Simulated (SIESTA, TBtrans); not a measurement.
# 13 atomic layers of ZnS(001), S-terminated, between Pd(100) leads (relaxed at zero bias, lead layers held): electron transport, part 3 of 3

Aim: how much does the transmission of 13 atomic layers of ZnS(001), S-terminated, between Pd(100) leads (relaxed at zero bias, lead layers held) hang on the level of theory, and what does each level cost? The current runs along the third cell vector; the first and last atoms are layers of the leads.

SIESTA 5.4.2 and TBtrans 5.4.2; PBE, numerical atomic orbitals (DZP), PseudoDojo norm-conserving files converted to PSML; other levels are named step by step (the session's first sound run).

So far, conductance (G₀): step 5 (T(E) at 0 V, case PBE, DZP, periodic) 9.4e-4. Also open channels of the lead: step 5 3.16.

In doubt: a PseudoDojo file used here is known to give poor structures and forces (step 7), which bears on pressures, cells, forces and phonons.

## 7. T(E) at 0 V, case basis SZP

This step: PBE, numerical atomic orbitals (SZP), PseudoDojo norm-conserving files converted to PSML; Hamiltonian of the periodic cell between leads' self-energies (TBtrans 5.4.2).

The input, TBT.fdf:

```
TS.Voltage 0 eV
TBT.HS DEV.TSHS
%block TBT.k
  14 0 0 0.0
  0 14 0 0.0
  0 0 1 0.0
%endblock TBT.k
%block TBT.Contour.line
  from -1.02 eV to 1.02 eV
  delta 0.04 eV
  method mid-rule
%endblock TBT.Contour.line
TBT.T.Bulk true
TBT.DOS.Gf true
TBT.T.Eig 0
TBT.Elecs.Eta 0.0001 eV
%include DEV.fdf
```

The run is started by

```bash
OMP_NUM_THREADS=1 mpirun -n 4 tbtrans TBT.fdf > szp.tbt0.out
```

The program printed:

```text
[set-up: chosen lines alone; mixer, timer, moment and ruler lines and repeats of a warning are left out throughout]
                           *  WELCOME TO TBtrans  *
reinit: Reading from file TBT.fdf
reinit: System Label: DEV
tbt: Number of transport k-points = 100
tbt: Electronic temperature (reference)             =  300.0000 K
tbt: No applied bias
tbt:           >> Electrodes <<
tbt: >> Left
tbt:   Chemical shift                               =    0.000000 eV
tbt:   Electronic temperature                       =  300.000000 K
[...]
tbt:   Electronic temperature                       =  300.000000 K
tbt:   Electrode self-energy imaginary Eta          =  0.1000E-03 eV
ts:              >> TBtrans contour <<
 Left principal cell is perfect!
 Right principal cell is perfect!
Region (23): [A]-device
  [ 9 -- 31 ]
  [ 1 -- 8 ]
  [ 9 -- 14 ]
  [ 32 -- 39 ]
  [ 25 -- 31 ]
Region (5): [TRI] device region
tbt: [memory] sum of electrode and sparse: 8.402 MB
tbt: Estimated file size of DEV.TBT.nc: 9.387 MB
[...]
Currents (ensure entire Fermi function window):
Left -> Right, V [V] / I [A]:  0.00000     V /  0.00000     A
Left -> Right, V [V] / P [W]:  0.00000     V /  0.00000     W
```

It took 4.1 min on 4 MPI ranks of Intel Xeon Platinum 8259CL at 2.50GHz (Skylake/Cascade Lake), shared host; peak memory 0.22 GiB.

Numbers from this step:

```
transmission at the Fermi level : 4.25e-5
open channels of the lead       : 3.078
conductance                     : 4.59e-5 G₀
conductance per area            : 2.29e10 S/m²
```

One spin. Transmission against energy, zero at the Fermi level:

| energy (eV) | transmission |
| --- | --- |
| -1.000 | 8.6e-5 |
| -0.800 | 4.7e-5 |
| -0.600 | 3.1e-5 |
| -0.400 | 2.5e-5 |
| -0.200 | 3.4e-5 |
| 0.000 | 4.2e-5 |
| 0.120 | 5.2e-4 |
| 0.200 | 1.0e-5 |
| 0.320 | 1.8e-4 |
| 0.400 | 1.2e-5 |
| 0.600 | 5.4e-6 |
| 0.800 | 5.2e-6 |
| 1.000 | 6.7e-6 |

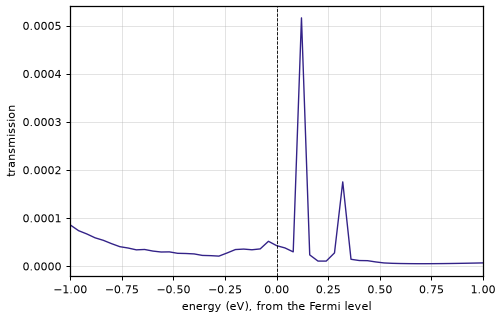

Transmission against energy.

The conductance is 4.6e-5 G0, 0.049 times that of the case PBE, DZP, periodic. Per area that is a resistance of 43.6 Ω µm².

## 8. Levels compared

This step: transmission of one junction over levels of basis, functional and code, with cost (SIESTA post-processed).

The levels are set side by side. They share one geometry, unless a row names other leads, so they differ by the settings that each row names.

Times from shared hosts. Ladder, by row:

| level | program | T at E_F, sum over listed spins | conductance (G0) | r.m.s. of T(E) from the first row | core-minutes, all zero-bias steps |
| --- | --- | --- | --- | --- | --- |
| PBE, DZP, periodic | TBtrans | 9.95e-4 | 9.43e-4 | 0 | 196.2 |
| basis SZP | TBtrans | 4.25e-5 | 4.59e-5 | 0.004447 | 68.57 |

1e-10 stands for smaller values and for energies where a level's lead has no channel. Transmission against energy, zero at the Fermi level:

| energy (eV) | PBE, DZP, periodic | basis SZP |
| --- | --- | --- |
| -1.000 | 3.8e-4 | 8.6e-5 |
| -0.920 | 3.5e-4 | 6.7e-5 |
| -0.800 | 3.1e-4 | 4.7e-5 |
| -0.720 | 3.2e-4 | 3.8e-5 |
| -0.600 | 3.0e-4 | 3.1e-5 |
| -0.520 | 3.1e-4 | 3.0e-5 |
| -0.400 | 3.6e-4 | 2.5e-5 |
| -0.320 | 4.0e-4 | 2.2e-5 |
| -0.200 | 5.4e-4 | 3.4e-5 |
| -0.120 | 6.9e-4 | 3.4e-5 |
| 0.000 | 1.0e-3 | 4.2e-5 |
| 0.120 | 0.00122 | 5.2e-4 |
| 0.200 | 7.5e-4 | 1.0e-5 |
| 0.320 | 0.0173 | 1.8e-4 |
| 0.400 | 0.00100 | 1.2e-5 |
| 0.480 | 0.00114 | 8.7e-6 |
| 0.600 | 0.00179 | 5.4e-6 |
| 0.720 | 0.00337 | 5.0e-6 |
| 0.800 | 0.00545 | 5.2e-6 |
| 0.880 | 0.00857 | 5.7e-6 |
| 1.000 | 0.0153 | 6.7e-6 |

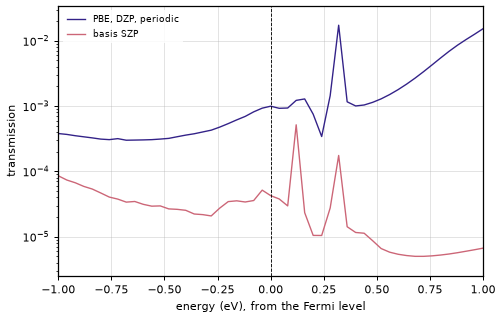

Transmission, plotted against energy.

## 9. Outcome

```yaml
conductance_pbe_dzp_periodic: 9.4e-4 G₀
conductance_basis_szp: 4.6e-5 G₀
largest_force_component_left_on_a_free_atom_in_the_relaxation_shown_at_its_settings: 0.0948 eV/Å
```

In words: The conductance is 9.4e-4 G0 by PBE, DZP, periodic and spans 4.6e-5 (basis SZP) to 9.4e-4 G0 (PBE, DZP, periodic) over the 2 levels of the ladder counted here; side tests aren't counted. So the choice decides the result. In the case PBE, DZP, periodic the junction passes 0.030 % of what the lead's channels allow, which is tunnelling. Among rungs that give a conductance the cost spans 69 to 196 core-minutes on shared hosts, where costs within about 30 % count as alike and the number of cycles enters too; no other level comes within 10 % of the conductance by PBE, DZP, periodic. In the case basis SZP T(E) doesn't run one way near the Fermi level; it lies from 3.0e-5 to 5.2e-5 within 0.08 eV. The transverse mesh and the energy step were not refined, so the conductance is not shown to be converged. The join to the bulk electrodes is poor in 1 of the transmission runs shown, as the density of states beside them shows, so differences of a few per cent between cases aren't significant. The barrier is strained to the lead's lattice, with one termination and registry; semilocal functionals give it too small a gap. Of the session's 8 records, 1 is not shown: repeated electrode runs and relaxations, cycles of the same form as earlier ones, some side tests of settings, or summaries that rest on unsound runs.

[Logs are printed without paths, hosts, clocks, repeated set-up lines and the standing remarks that a program may print on its own settings, such as how far it seeks lower states.]

[Hosts, paths, dates, database ids (printed as entryN), source tags and the programs' standing remarks are cut or masked in the printed files.]

[The hand estimate by Mott's formula is printed only where it lies within 25 % of the full integral.]
